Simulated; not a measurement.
**GaB3Sb4: what a guessed cell relaxes into**

Aim: relax a trial structure of GaB3Sb4 and see where it ends.

Computed with an electronic-structure code (DFT PBE, scalar-relativistic, plane waves, PAW, unless a step's input says otherwise).

1 further run of the same task is left out (it didn't finish).

**1. The starting structure**

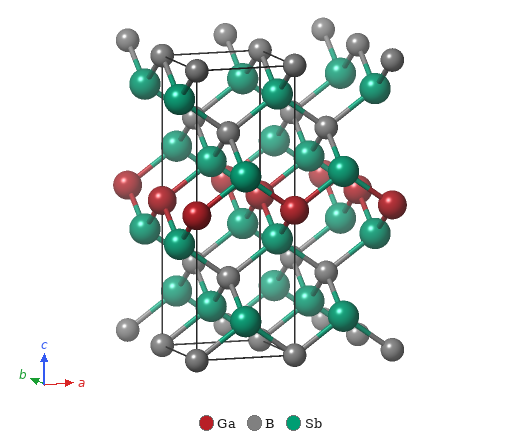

Start, viewed slightly off an axis; gallium red, boron grey, antimony teal. 2×2×1 cells are drawn. Atoms on the faces are drawn again on the opposite ones.

As a file:

```cif
data_structure
_symmetry_space_group_name_H-M 'P 1'
_symmetry_Int_Tables_number 1
_cell_length_a 3.8554
_cell_length_b 3.8554
_cell_length_c 10.9046
_cell_angle_alpha 90.000
_cell_angle_beta 90.000
_cell_angle_gamma 90.000
_cell_volume 162.09
loop_
_atom_site_label
_atom_site_type_symbol
_atom_site_fract_x
_atom_site_fract_y
_atom_site_fract_z
_atom_site_occupancy
Ga1 Ga 0.00000 0.00000 0.50000 1
B1 B 0.00000 0.00000 0.00000 1
B2 B 0.50000 0.50000 0.25000 1
B3 B 0.50000 0.50000 0.75000 1
Sb1 Sb 0.50000 0.00000 0.12500 1
Sb2 Sb 0.00000 0.50000 0.37500 1
Sb3 Sb 0.50000 0.00000 0.62500 1
Sb4 Sb 0.00000 0.50000 0.87500 1
```

The start is an ordering of an alloy on its end members' structure types: elements ordered on the sites of the GaSb type, B/Ga on Ga (P-4m2, No. 115).

**2. Probe: one point on a coarse mesh**

The input, input.yaml:

```yaml
crystal:
  lattice:
    - [3.85537362, 0.0, 0.0]
    - [0.0, 3.85537362, 0.0]
    - [0.0, 0.0, 10.90464331]
  atoms:
    - { symbol: Ga, position: [0.0, 0.0, 0.5] }
    - { symbol: B, position: [0.0, 0.0, 0.0] }
    - { symbol: B, position: [0.5, 0.5, 0.25] }
    - { symbol: B, position: [0.5, 0.5, 0.75] }
    - { symbol: Sb, position: [0.5, 0.0, 0.125] }
    - { symbol: Sb, position: [0.0, 0.5, 0.375] }
    - { symbol: Sb, position: [0.5, 0.0, 0.625] }
    - { symbol: Sb, position: [0.0, 0.5, 0.875] }
basis:
  ecutwfc: 420
kpoints:
  mp_grid: { grid: [4, 4, 2] }
hamiltonian:
  xc: pbe
scf:
  occupations: { method: gaussian, width: 0.1 }
  lower_state_search: "off"
output:
  forces: true
  stress: true
  eigenvalues: true
```

Run with:

```sh
$ dft run input.yaml --threads 1 --pin off --max-ram 2560MiB --backend cpu --events-out ev --progress --plain --runs-dir out
```

Output, shortened:

```text
Warning: RAYON_NUM_THREADS=1 ignored (pool sized by the plan → 1); use --threads N
[...]
Pseudopotentials: kind: paw
Pseudopotential: Ga, paw, valence charge 13, recommended cutoff 420 eV (normal), Ga.paw
Pseudopotential: B, paw, valence charge 3, recommended cutoff 420 eV (normal), B.paw
Pseudopotential: Sb, paw, valence charge 15, recommended cutoff 420 eV (normal), Sb.paw
Functional definition: PBE
[...]
Crystal: 8 atoms, lattice volume = 162.086 Å³
Basis set: ecut = 420 eV, 3245 PW (Γ), exchange–correlation on 54×54×150 points (8 copies of the dense FFT grid, shifted against one another)
Bands: 50, of which v1, the nominal top of the filled ones, is band 41 counted from 1 (40 counted from 0)
Symmetry: 8 space group operations
[...]
Entropy (-TS):   -0.000058 eV (-0.007 meV/atom)
Fermi energy:    10.217911 eV
[...]
--- Forces (eV/Å), atoms counted from 1 ---
  atom   1  Ga    -0.00000000     0.00000000     0.00000000
  atom   2  B     -0.00000000     0.00000000     0.00000000
  atom   3  B      0.00000000     0.00000000    -0.20398735
  atom   4  B      0.00000000     0.00000000     0.20398735
  atom   5  Sb    -0.00000000     0.00000000    -0.04007251
  atom   6  Sb     0.00000000     0.00000000    -4.19239673
  atom   7  Sb    -0.00000000     0.00000000     4.19239673
  atom   8  Sb     0.00000000     0.00000000     0.04007251
[...]
--- Stress (GPa, compression-positive) ---
        5.727362       0.000000       0.000000
        0.000000       5.727362       0.000000
        0.000000       0.000000       4.115689
  P = ⅓ Tr σ = 5.1901 GPa (51.901 kbar)
--- Band table (eV; the first three rows and the last of 12) ---
[...]
```

It took 8.3 s on 1 thread of Arm Neoverse V2, shared host; peak memory 0.38 GiB.

From the probe: pressure 5.2 GPa, largest force 4.19 eV/Å, gap on this mesh 0.42 eV. A guess like this is first relaxed loosely on the coarse mesh.

(Continued in part 2 of 3.)
